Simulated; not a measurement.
# AsH7N2Si (SMILES N[AsH]N[SiH3]): what the fields show

```yaml
atoms:
  - { symbol: N, position_ang: [-1.4794, 1.8276, -0.0970] }
  - { symbol: As, position_ang: [0.3112, 1.4565, 0.1257] }
  - { symbol: N, position_ang: [0.5655, -0.2875, -0.4518] }
  - { symbol: Si, position_ang: [0.8205, -1.6295, 0.5948] }
  - { symbol: H, position_ang: [-2.0397, 1.5150, 0.6836] }
  - { symbol: H, position_ang: [-1.8992, 1.5161, -0.9623] }
  - { symbol: H, position_ang: [0.6843, 2.0716, -1.2200] }
  - { symbol: H, position_ang: [0.3929, -0.4608, -1.4311] }
  - { symbol: H, position_ang: [1.1042, -1.0666, 1.9400] }
  - { symbol: H, position_ang: [1.9666, -2.4653, 0.1423] }
  - { symbol: H, position_ang: [-0.3614, -2.5340, 0.6964] }
```

Geometry: PBE0-D4/def2-TZVP.

All numbers below come from an electronic-structure code, RKS PBE0-D4/def2-TZVPP.

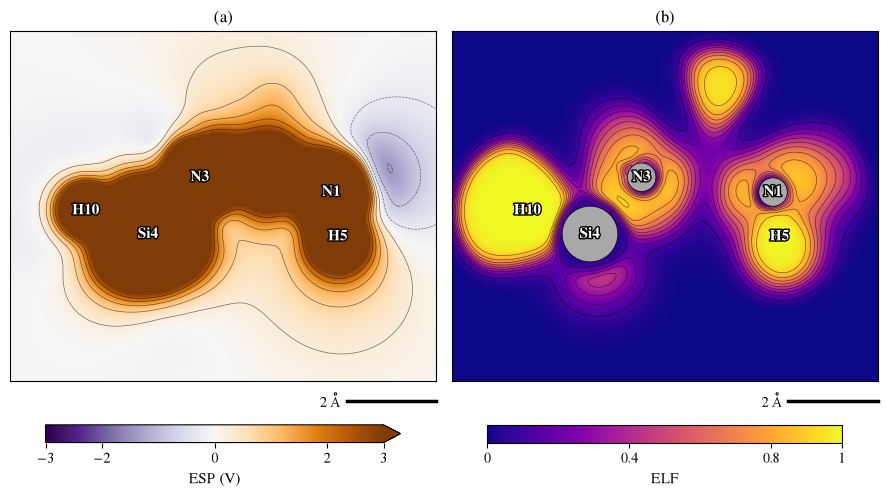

Figure 1. (a) electrostatic potential; (b) ELF on the plane of atoms N3, Si4 and H10. Grey discs cover the atomic cores in the ELF map.

Question: Interpret the plot.

Answer:
- The section cuts through N, Si and H sites.
- Si–N (1.72 Å): the ELF peaks at about 0.90 between the atoms; a shared but strongly polarised pair.
- N–H (1.01 Å): the ELF climbs to about 1 towards the hydrogen, as it does in any bond to H: an ordinary covalent bond to hydrogen.
- Si–H (1.49 Å): the ELF climbs to about 1 towards the hydrogen.
- The ELF also peaks beside N1, away from the bonds: lone-pair regions.
- In this plane, outside the dense part of the molecule, the potential is most negative (−1.4 V) near N1.

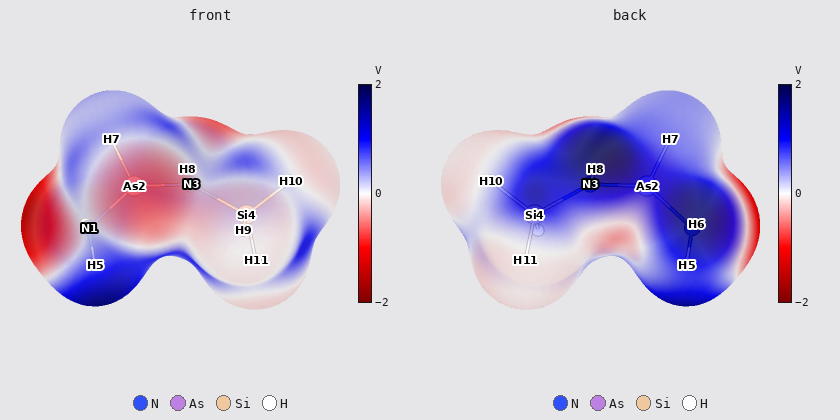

Figure 2. The electrostatic potential painted on the density surface at 0.002 e/bohr³, seen from the front and from behind; red is negative and blue positive.

Question: Where is the surface potential most negative and most positive?

Answer: The most negative region (about −1.4 V) lies over N1, the most positive (about +1.9 V) over H8. N1 is a likely acceptor of a hydrogen bond.

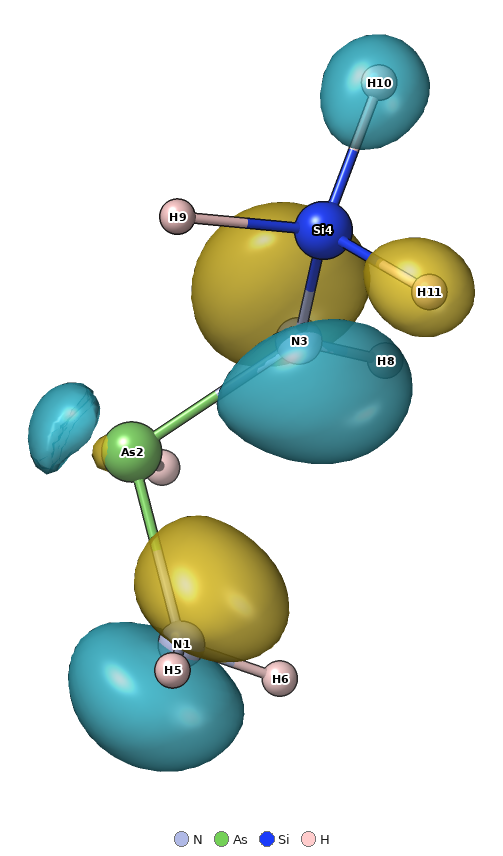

Figure 3. The HOMO at ±0.15 Å⁻³ᐟ² (yellow and cyan are the two phases), seen at an oblique angle.

Question: Where does this orbital lie, and at what energy?

Answer: Its weight (Hirshfeld) is mainly on N3 (about 35 %), N1 (about 30 %) and As2 (about 15 %). Its energy is −7.14 eV.

The PBE0-D4/def2-TZVPP single point behind this (11 atoms in its input) took 6 s of wall time on 4 threads of Arm Neoverse N1. Command: `dft run in.yaml --threads 4 --pin off --events-out ev --progress --plain --max-ram 10444MiB`. The host was shared with other jobs. The program was a development build.
